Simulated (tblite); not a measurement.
Run report: C$_{6}$H$_{5}$Cl$_{3}$Si, geometry relaxation

- system: C$_{6}$H$_{5}$Cl$_{3}$Si, SMILES Cl[Si](Cl)(Cl)c1ccccc1
- method: GFN2-xTB geometry optimisation, gas phase (tblite 0.8.0)

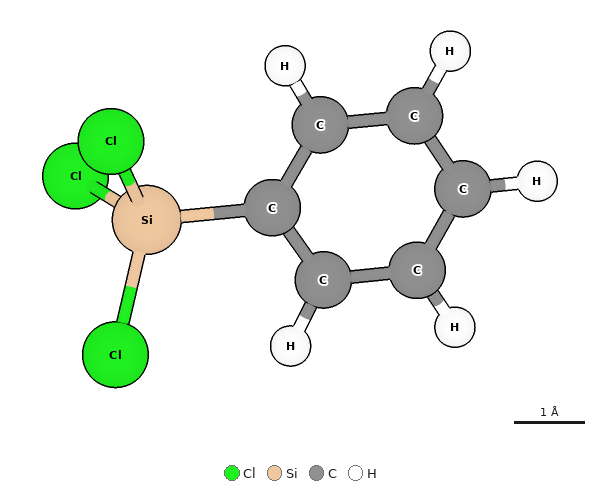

*The structure as given in the input (ball-and-stick view, seen at a tilt).*

Input file
```
{"job": {"xc": "GFN2-xTB", "basis": "xTB", "kind": "relax"}, "charge": 0, "multiplicity": 1}
Cl     3.055700    -2.008200     0.484600
Si     2.387600    -0.297300    -0.413300
Cl     2.668400    -0.431600    -2.407200
Cl     3.434200     1.285200     0.322100
C      0.580400    -0.074700    -0.079500
C     -0.285600    -1.177800     0.081200
C     -1.648300    -0.999900     0.310000
C     -2.184700     0.281000     0.378000
C     -1.362100     1.380000     0.202300
C     -0.002500     1.211100    -0.024500
H      0.091900    -2.201800     0.037600
H     -2.295600    -1.873600     0.446000
H     -3.259800     0.411700     0.562000
H     -1.785000     2.383900     0.240900
H      0.600900     2.119900    -0.162000
```

The first line tells a small driver script what to run in tblite; the rest is the geometry in Å.

Hardware: 1 CPU thread, shared host.

Launch command:
```bash
OMP_NUM_THREADS=1 python <driver script> task.json out
```

Output
```
step      E/eV     max force
  0    -840.28417    1.614
  1    -840.32797    0.419
  2    -840.34163    0.242
  3    -840.34759    0.228
  4    -840.35041    0.147
  5    -840.35209    0.111
  6    -840.35299    0.080
  7    -840.35373    0.070
  8    -840.35422    0.052
  9    -840.35445    0.051
 10    -840.35456    0.041
 11    -840.35456    0.041
 12    -840.35461    0.036
 13    -840.35479    0.040
 14    -840.35487    0.043
 15    -840.35502    0.029
 16    -840.35512    0.031
 17    -840.35520    0.024
 18    -840.35526    0.026
 19    -840.35531    0.019
 20    -840.35535    0.015
 21    -840.35538    0.014
 22    -840.35540    0.011
 23    -840.35541    0.006
 24    -840.35541    0.006
 25    -840.35542    0.004
 26    -840.35542    0.006
 27    -840.35542    0.005
 28    -840.35543    0.006
 29    -840.35543    0.006
 30    -840.35543    0.004
 31    -840.35543    0.004
```

Trajectory as extended XYZ (Å, eV, eV/Å), 12 frames, from step=0 to step=31
```
15
Properties=species:S:1:pos:R:3:forces:R:3 step=0 energy=-840.28417
Cl    3.0557   -2.0082    0.4846   -0.0630   0.2370  -0.1370
Si    2.3876   -0.2973   -0.4133    0.8200  -0.1840   0.1200
Cl    2.6684   -0.4316   -2.4072    0.0890  -0.0140  -0.0940
Cl    3.4342    1.2852    0.3221   -0.0630  -0.1500  -0.0800
C     0.5804   -0.0747   -0.0795   -1.5760   0.2610   0.2320
C    -0.2856   -1.1778    0.0812   -0.1170   0.1740   0.0600
C    -1.6483   -0.9999    0.3100    0.1380  -0.0960   0.0170
C    -2.1847    0.2810    0.3780   -0.4080  -0.2440   0.0440
C    -1.3621    1.3800    0.2023    0.1130   0.1310  -0.0330
C    -0.0025    1.2111   -0.0245    0.1320  -0.0060  -0.0240
H     0.0919   -2.2018    0.0376    0.0310   0.4590   0.0000
H    -2.2956   -1.8736    0.4460    0.3200   0.4070  -0.0860
H    -3.2598    0.4117    0.5620    0.5710  -0.0390  -0.0940
H    -1.7850    2.3839    0.2409    0.1610  -0.2890  -0.0090
H     0.6009    2.1199   -0.1620   -0.1490  -0.6450   0.0810
15
Properties=species:S:1:pos:R:3:forces:R:3 step=2 energy=-840.34163
Cl    3.0543   -2.0016    0.4806    0.0100   0.0600  -0.0430
Si    2.4032   -0.3018   -0.4087   -0.1920  -0.0010   0.0660
Cl    2.6716   -0.4321   -2.4101    0.0780  -0.0100  -0.0230
Cl    3.4328    1.2811    0.3198    0.0100  -0.0470  -0.0290
C     0.5498   -0.0694   -0.0754    0.1110  -0.0020  -0.0370
C    -0.2927   -1.1748    0.0837   -0.0860   0.1120   0.0400
C    -1.6470   -0.9996    0.3110   -0.0670   0.0580   0.0310
C    -2.1868    0.2765    0.3775    0.0570  -0.0100  -0.0270
C    -1.3618    1.3780    0.2020   -0.1380   0.0170   0.0130
C    -0.0065    1.2130   -0.0239   -0.1760  -0.1250   0.0320
H     0.0937   -2.1871    0.0376    0.0880   0.2230  -0.0020
H    -2.2867   -1.8629    0.4435    0.0540   0.0620  -0.0240
H    -3.2464    0.4108    0.5598    0.1290  -0.0090  -0.0230
H    -1.7806    2.3766    0.2407    0.0400  -0.1020   0.0040
H     0.5987    2.1012   -0.1599    0.0820  -0.2260   0.0230
15
Properties=species:S:1:pos:R:3:forces:R:3 step=5 energy=-840.35209
Cl    3.0551   -1.9964    0.4768    0.0070   0.0070  -0.0110
Si    2.3928   -0.3019   -0.4059   -0.0070   0.0160  -0.0600
Cl    2.6787   -0.4329   -2.4106    0.0440  -0.0040   0.0370
Cl    3.4333    1.2762    0.3168    0.0000  -0.0250  -0.0170
C     0.5477   -0.0685   -0.0764   -0.0360  -0.0090   0.0090
C    -0.2972   -1.1666    0.0867    0.0260   0.0000   0.0020
C    -1.6491   -0.9959    0.3130    0.0070  -0.0440   0.0010
C    -2.1862    0.2761    0.3759   -0.0550   0.0260   0.0070
C    -1.3679    1.3767    0.2022    0.0230   0.0190  -0.0070
C    -0.0160    1.2061   -0.0223    0.0380   0.0190  -0.0070
H     0.1018   -2.1680    0.0377    0.0710  -0.0050   0.0090
H    -2.2833   -1.8589    0.4417   -0.0290  -0.0320   0.0040
H    -3.2390    0.4103    0.5584   -0.1100   0.0090   0.0120
H    -1.7796    2.3723    0.2413   -0.0430   0.0530   0.0090
H     0.6045    2.0793   -0.1573    0.0630  -0.0310   0.0110
15
Properties=species:S:1:pos:R:3:forces:R:3 step=8 energy=-840.35422
Cl    3.0559   -1.9940    0.4743   -0.0040   0.0070  -0.0110
Si    2.3888   -0.3006   -0.4105    0.0320  -0.0140   0.0090
Cl    2.6860   -0.4337   -2.4081    0.0380  -0.0060  -0.0350
Cl    3.4336    1.2725    0.3142    0.0050   0.0020  -0.0070
C     0.5456   -0.0685   -0.0762   -0.0230   0.0090   0.0000
C    -0.2973   -1.1661    0.0880   -0.0330  -0.0300   0.0070
C    -1.6506   -0.9967    0.3139   -0.0280   0.0180   0.0030
C    -2.1907    0.2773    0.3761    0.0040  -0.0110  -0.0030
C    -1.3693    1.3786    0.2020   -0.0290   0.0020   0.0100
C    -0.0163    1.2059   -0.0222   -0.0240   0.0240   0.0090
H     0.1117   -2.1635    0.0390    0.0150  -0.0240   0.0170
H    -2.2854   -1.8612    0.4416    0.0030   0.0080   0.0020
H    -3.2470    0.4110    0.5589    0.0150  -0.0030  -0.0110
H    -1.7832    2.3756    0.2425    0.0010  -0.0130   0.0020
H     0.6138    2.0714   -0.1554    0.0260   0.0310   0.0070
15
Properties=species:S:1:pos:R:3:forces:R:3 step=11 energy=-840.35456
Cl    3.0559   -1.9933    0.4733    0.0010  -0.0070  -0.0040
Si    2.3895   -0.3010   -0.4113   -0.0200   0.0000   0.0000
Cl    2.6895   -0.4341   -2.4093    0.0330  -0.0050  -0.0230
Cl    3.4339    1.2720    0.3133    0.0070   0.0070  -0.0040
C     0.5439   -0.0683   -0.0761    0.0040   0.0020  -0.0050
C    -0.2986   -1.1672    0.0886    0.0020   0.0050   0.0010
C    -1.6519   -0.9967    0.3141    0.0000   0.0000   0.0000
C    -2.1917    0.2773    0.3760    0.0090  -0.0030  -0.0050
C    -1.3706    1.3791    0.2025    0.0000   0.0000   0.0050
C    -0.0172    1.2073   -0.0217   -0.0010  -0.0040   0.0060
H     0.1143   -2.1640    0.0402   -0.0150   0.0000   0.0180
H    -2.2859   -1.8614    0.4418   -0.0120   0.0010   0.0050
H    -3.2481    0.4110    0.5584    0.0140  -0.0020  -0.0110
H    -1.7841    2.3759    0.2429   -0.0080  -0.0030   0.0040
H     0.6167    2.0715   -0.1546   -0.0140   0.0080   0.0130
15
Properties=species:S:1:pos:R:3:forces:R:3 step=14 energy=-840.35487
Cl    3.0558   -1.9941    0.4724   -0.0070   0.0080  -0.0110
Si    2.3880   -0.3010   -0.4121    0.0350   0.0000  -0.0250
Cl    2.6949   -0.4349   -2.4121    0.0190  -0.0010   0.0190
Cl    3.4347    1.2727    0.3123   -0.0080  -0.0120  -0.0130
C     0.5437   -0.0680   -0.0768   -0.0090  -0.0040   0.0010
C    -0.2986   -1.1669    0.0889   -0.0080  -0.0060   0.0050
C    -1.6520   -0.9970    0.3141   -0.0010  -0.0060   0.0020
C    -2.1906    0.2770    0.3753   -0.0120   0.0050  -0.0010
C    -1.3705    1.3791    0.2032    0.0000  -0.0010   0.0010
C    -0.0173    1.2073   -0.0209   -0.0040   0.0120   0.0010
H     0.1121   -2.1642    0.0432    0.0050  -0.0080   0.0100
H    -2.2874   -1.8608    0.4426    0.0030   0.0070   0.0020
H    -3.2464    0.4106    0.5567   -0.0140   0.0010  -0.0050
H    -1.7854    2.3753    0.2437   -0.0030  -0.0020   0.0060
H     0.6146    2.0728   -0.1524    0.0040   0.0080   0.0080
15
Properties=species:S:1:pos:R:3:forces:R:3 step=16 energy=-840.35512
Cl    3.0551   -1.9943    0.4702   -0.0070   0.0060  -0.0090
Si    2.3890   -0.3011   -0.4154   -0.0010   0.0010  -0.0080
Cl    2.7032   -0.4360   -2.4135    0.0120  -0.0010   0.0140
Cl    3.4349    1.2724    0.3099   -0.0060  -0.0070  -0.0100
C     0.5431   -0.0678   -0.0776    0.0150  -0.0090  -0.0020
C    -0.2991   -1.1671    0.0898    0.0020   0.0060   0.0050
C    -1.6524   -0.9972    0.3144    0.0050  -0.0010   0.0030
C    -2.1903    0.2767    0.3743   -0.0280   0.0130   0.0020
C    -1.3708    1.3792    0.2042    0.0010  -0.0050  -0.0030
C    -0.0176    1.2081   -0.0197   -0.0030  -0.0010  -0.0020
H     0.1102   -2.1652    0.0476    0.0180  -0.0040   0.0000
H    -2.2891   -1.8598    0.4438    0.0050  -0.0040   0.0010
H    -3.2461    0.4104    0.5541   -0.0270   0.0020  -0.0020
H    -1.7871    2.3746    0.2452    0.0010   0.0050   0.0070
H     0.6127    2.0751   -0.1491    0.0140  -0.0020   0.0030
15
Properties=species:S:1:pos:R:3:forces:R:3 step=19 energy=-840.35531
Cl    3.0538   -1.9940    0.4678   -0.0020  -0.0080   0.0000
Si    2.3894   -0.3011   -0.4183   -0.0160  -0.0010   0.0100
Cl    2.7103   -0.4368   -2.4133    0.0080  -0.0020  -0.0130
Cl    3.4344    1.2716    0.3072    0.0020   0.0090  -0.0010
C     0.5437   -0.0680   -0.0782   -0.0090   0.0040   0.0010
C    -0.2991   -1.1671    0.0909    0.0000   0.0040   0.0020
C    -1.6528   -0.9967    0.3150   -0.0010   0.0040   0.0020
C    -2.1925    0.2771    0.3738    0.0020  -0.0040  -0.0020
C    -1.3713    1.3790    0.2046   -0.0050   0.0000   0.0000
C    -0.0177    1.2081   -0.0193   -0.0040  -0.0050   0.0000
H     0.1108   -2.1657    0.0505    0.0050   0.0160  -0.0010
H    -2.2893   -1.8595    0.4447    0.0100  -0.0020   0.0010
H    -3.2491    0.4105    0.5521   -0.0020   0.0000  -0.0050
H    -1.7879    2.3746    0.2470    0.0090   0.0000   0.0030
H     0.6129    2.0759   -0.1464    0.0020  -0.0180   0.0010
15
Properties=species:S:1:pos:R:3:forces:R:3 step=22 energy=-840.35540
Cl    3.0528   -1.9946    0.4664   -0.0040  -0.0040   0.0000
Si    2.3882   -0.3011   -0.4188    0.0100   0.0000  -0.0050
Cl    2.7148   -0.4374   -2.4143   -0.0010   0.0000   0.0050
Cl    3.4343    1.2721    0.3056   -0.0030   0.0020  -0.0010
C     0.5431   -0.0678   -0.0785   -0.0050   0.0010   0.0010
C    -0.2992   -1.1665    0.0917   -0.0060  -0.0010   0.0000
C    -1.6530   -0.9962    0.3156   -0.0020  -0.0030   0.0000
C    -2.1937    0.2772    0.3733    0.0030  -0.0010  -0.0010
C    -1.3720    1.3789    0.2048   -0.0010   0.0020   0.0020
C    -0.0184    1.2077   -0.0189   -0.0050   0.0030   0.0020
H     0.1119   -2.1643    0.0519    0.0000   0.0030  -0.0010
H    -2.2884   -1.8597    0.4454    0.0020  -0.0040   0.0030
H    -3.2508    0.4106    0.5504    0.0090  -0.0020  -0.0050
H    -1.7872    2.3748    0.2484    0.0030   0.0040   0.0010
H     0.6134    2.0744   -0.1450    0.0010  -0.0010  -0.0020
15
Properties=species:S:1:pos:R:3:forces:R:3 step=25 energy=-840.35542
Cl    3.0521   -1.9951    0.4661   -0.0040  -0.0010  -0.0010
Si    2.3884   -0.3011   -0.4192   -0.0040   0.0000   0.0020
Cl    2.7156   -0.4375   -2.4142   -0.0010   0.0000   0.0000
Cl    3.4340    1.2725    0.3053   -0.0020   0.0020  -0.0010
C     0.5428   -0.0676   -0.0785    0.0030  -0.0010  -0.0010
C    -0.2995   -1.1664    0.0919    0.0040   0.0000  -0.0010
C    -1.6532   -0.9964    0.3157    0.0010  -0.0010   0.0000
C    -2.1936    0.2771    0.3731    0.0010   0.0010   0.0000
C    -1.3723    1.3791    0.2051    0.0020   0.0000   0.0010
C    -0.0188    1.2078   -0.0187    0.0040   0.0000   0.0000
H     0.1121   -2.1639    0.0521    0.0000  -0.0020  -0.0010
H    -2.2881   -1.8602    0.4458   -0.0010  -0.0020   0.0020
H    -3.2505    0.4104    0.5497   -0.0030   0.0000  -0.0020
H    -1.7869    2.3752    0.2488   -0.0010   0.0020   0.0020
H     0.6135    2.0740   -0.1449    0.0000   0.0030  -0.0010
15
Properties=species:S:1:pos:R:3:forces:R:3 step=28 energy=-840.35543
Cl    3.0511   -1.9956    0.4659   -0.0030  -0.0010   0.0000
Si    2.3883   -0.3011   -0.4191    0.0000   0.0000   0.0010
Cl    2.7158   -0.4376   -2.4140    0.0000   0.0000  -0.0010
Cl    3.4334    1.2729    0.3050   -0.0010   0.0010   0.0000
C     0.5429   -0.0676   -0.0786   -0.0020   0.0010   0.0000
C    -0.2994   -1.1663    0.0918    0.0000  -0.0010   0.0010
C    -1.6531   -0.9966    0.3157    0.0020   0.0020   0.0000
C    -2.1935    0.2771    0.3730    0.0000  -0.0010   0.0000
C    -1.3721    1.3793    0.2053    0.0010  -0.0020   0.0000
C    -0.0185    1.2079   -0.0185    0.0000   0.0010   0.0000
H     0.1123   -2.1639    0.0521    0.0000  -0.0010   0.0000
H    -2.2879   -1.8607    0.4464    0.0030   0.0050   0.0000
H    -3.2506    0.4103    0.5490    0.0010   0.0000  -0.0010
H    -1.7868    2.3756    0.2493    0.0010  -0.0050   0.0010
H     0.6136    2.0742   -0.1451    0.0000   0.0010   0.0000
15
Properties=species:S:1:pos:R:3:forces:R:3 step=31 energy=-840.35543
Cl    3.0500   -1.9960    0.4658   -0.0010   0.0000   0.0010
Si    2.3881   -0.3011   -0.4190    0.0020   0.0000  -0.0030
Cl    2.7159   -0.4376   -2.4140   -0.0010   0.0000   0.0010
Cl    3.4328    1.2733    0.3048   -0.0010   0.0000   0.0010
C     0.5429   -0.0675   -0.0787    0.0010   0.0000   0.0000
C    -0.2992   -1.1664    0.0918    0.0000   0.0010   0.0010
C    -1.6528   -0.9966    0.3158    0.0000   0.0000   0.0010
C    -2.1933    0.2770    0.3729    0.0000   0.0000   0.0000
C    -1.3719    1.3791    0.2054   -0.0010   0.0000  -0.0010
C    -0.0184    1.2081   -0.0185   -0.0010  -0.0010  -0.0010
H     0.1124   -2.1640    0.0520    0.0000   0.0010   0.0000
H    -2.2875   -1.8605    0.4468    0.0000   0.0010   0.0000
H    -3.2505    0.4102    0.5483    0.0010   0.0000   0.0000
H    -1.7866    2.3753    0.2497   -0.0010   0.0000   0.0000
H     0.6136    2.0745   -0.1452   -0.0010  -0.0010   0.0010
```

Key numbers

```tsv
quantity	value
outcome	converged
total energy	−840.3554 eV
peak memory	0.23 GiB
```

The GFN2-xTB geometry optimisation behind this (15 atoms in its input) needed 0.39 s of wall time on one thread of Arm Neoverse V1. The machine was shared with other jobs, which can slow a run.
